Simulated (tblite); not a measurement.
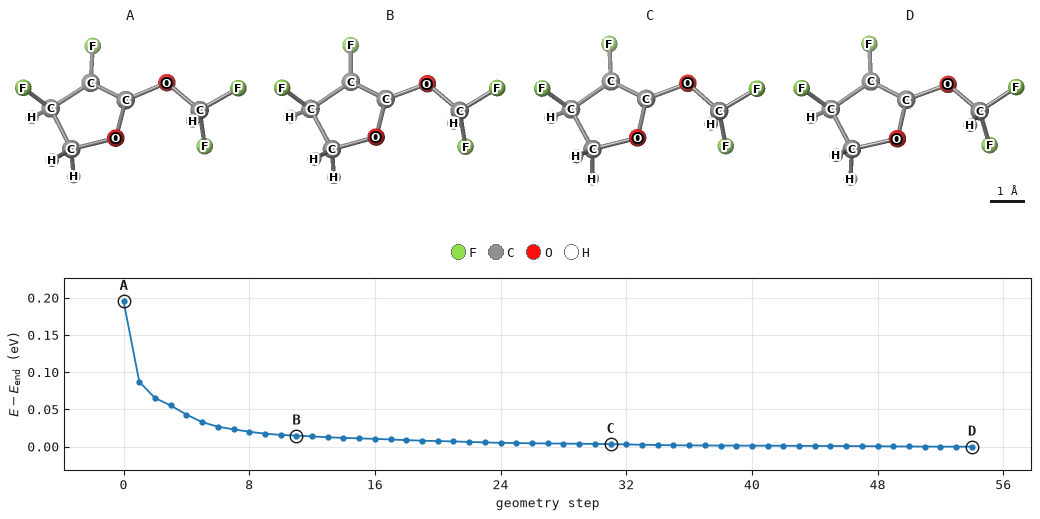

Frames of a relaxation of C5H4F4O2, marked on the history of the run. The picture is a ball-and-stick view, seen at a tilt.

The calculation used GFN2-xTB geometry optimisation, gas phase in tblite 0.8.0. 

What happens along the run?

Answer. The atom that moves furthest after the best rigid fit is an H atom (0.22 Å). By element the largest moves are H 0.22 Å, O 0.19 Å, F 0.17 Å, C 0.08 Å. Some distances before and after: C–O 1.408 → 1.368 Å, C–C 1.461 → 1.499 Å, C–O 1.392 → 1.358 Å, C–F 1.359 → 1.385 Å. Bond angles that change, for instance: O–C–O 122.9° → 118.5°, C–C–O 123.6° → 127.8°, C–O–C 103.7° → 107.8°. After 54 geometry steps the energy has fallen by 0.196 eV. From step 0 to 11: an O atom moves most (0.09 Å), energy −0.181 eV. From step 11 to 31: an H atom moves most (0.11 Å), energy −0.011 eV. From step 31 to 54: an F atom moves most (0.12 Å), energy −0.003 eV.

```csv
step,"E − E(0), eV"
0,0.0000
1,-0.1085
2,-0.1302
3,-0.1403
4,-0.1525
5,-0.1626
6,-0.1688
7,-0.1724
8,-0.1756
9,-0.1782
10,-0.1798
12,-0.1819
15,-0.1845
17,-0.1860
19,-0.1876
22,-0.1893
24,-0.1905
26,-0.1911
29,-0.1917
31,-0.1923
33,-0.1931
35,-0.1938
38,-0.1942
40,-0.1943
42,-0.1945
45,-0.1947
47,-0.1950
49,-0.1953
52,-0.1956
54,-0.1957
```

The GFN2-xTB geometry optimisation behind this (15 atoms in its input) took 0.37 s of wall time on one thread of Arm Neoverse V1, with a peak memory of 0.18 GiB. The host was shared, so the time is rough.
